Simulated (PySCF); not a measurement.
C3H7O3Si (SMILES C[C]([SiH2]O)C(=O)O) (doublet)

```csv
atom,x (Å),y (Å),z (Å)
C,1.1055,-1.2920,0.3332
C,0.1458,-0.2106,0.0399
Si,-1.5343,-0.5252,-0.7511
O,-2.3361,0.8594,-0.9363
C,0.5130,1.1299,0.3710
O,-0.1989,2.1171,0.1938
O,1.7450,1.2723,0.9158
H,1.3670,-1.2906,1.3938
H,0.7040,-2.2622,0.0574
H,2.0438,-1.1209,-0.1997
H,-1.2952,-1.1299,-2.0642
H,-2.2806,-1.4113,0.1459
H,-1.8817,1.6539,-0.6231
H,1.9019,2.2097,1.1016
```

Geometry: GFN2-xTB.

Method: UKS B3LYP, pcH-1 on C H O Si, non-relativistic, mean-field spin-orbit, GIAO (PySCF 2.14.0, density-fitted response routines).

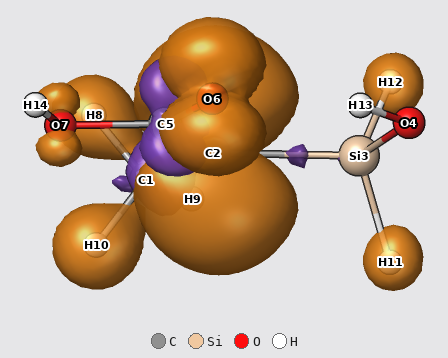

Figure 1. Isosurfaces of the spin density at +0.015 (orange) and −0.015 e/Å³ (purple), seen from one side.

Q: Which atoms carry the spin?

A: The unpaired spin (1 electron) lies mostly on C2 (about 0.5) and O6 (about 0.2), in electrons by Hirshfeld's partition.

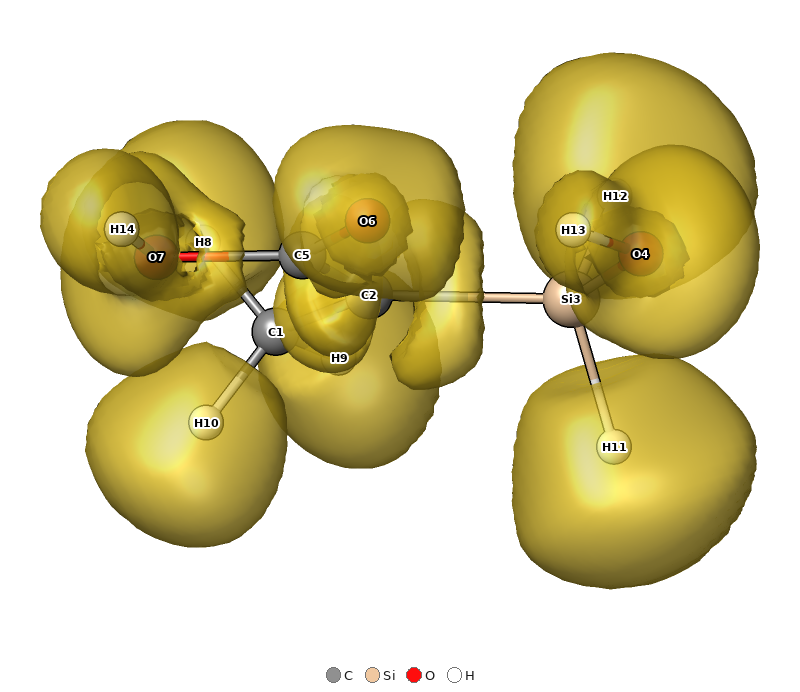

Figure 2. Isosurface of the ELF at 0.75 (yellow), seen from one side. Core shells and regions of very low density are left out.

Q: Describe the localisation domains.

A: The surface consists of two regions between bonded C–C atoms (shared pairs), one region between bonded C–Si atoms (shared pairs), five regions around hydrogen nuclei, one region on O in which the atom's valence shell and bonds are merged and two joined regions spread over several atoms (H, O), in which their bonds and any lone pairs are merged. Profiles from the grid: C–O (1.23 Å): the ELF peaks at about 0.85 between the atoms: a short, strongly polar bond. C–C (1.43 Å): the ELF peaks at about 0.95 between the atoms: a covalent bond.

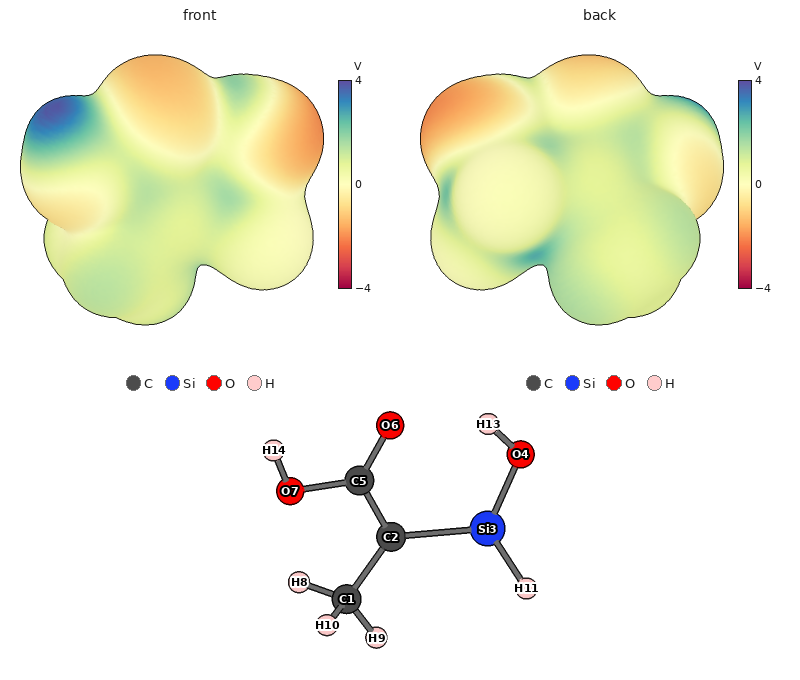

Figure 3. The electrostatic potential painted on the density surface at 0.004 e/bohr³, seen from the front and from behind; red is negative and blue positive. The bare structure is drawn below in the same view.

Q: Which sites attract a positive test charge, and which a negative one?

A: A positive charge is drawn to the negative regions and a negative charge to the positive ones. The most negative region (about −2.0 V) lies over O4, the most positive (about +3.7 V) over H14. O4 is a likely acceptor of a hydrogen bond.

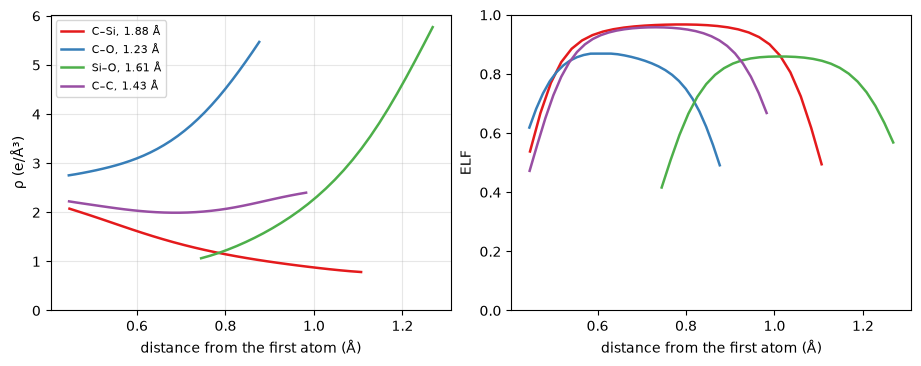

Figure 4. Total electron density and ELF along straight lines between neighbouring atoms. The curves leave out the atomic cores.

Q: What can be read from the curves?

A: C–Si (1.88 Å): ρ at the midpoint is about 0.94 e/Å³; the ELF peaks at about 0.95 between the atoms: a shared electron pair.
C–O (1.23 Å): ρ is about 3.2 e/Å³ halfway; the ELF peaks at about 0.85 between the atoms, as expected for a short, strongly polar bond.
Si–O (1.61 Å): ρ is about 1.2 e/Å³ halfway; the ELF peaks at about 0.85 between the atoms (a polar covalent bond).
C–C (1.43 Å): ρ at the midpoint is about 2 e/Å³; the ELF peaks at about 0.95 between the atoms: localised, covalent bonding.

The PySCF run behind this (14 atoms in its input) needed 71 s of wall time on one thread of Arm Neoverse V1, with a peak memory of 1 GiB. The host was shared with other jobs.
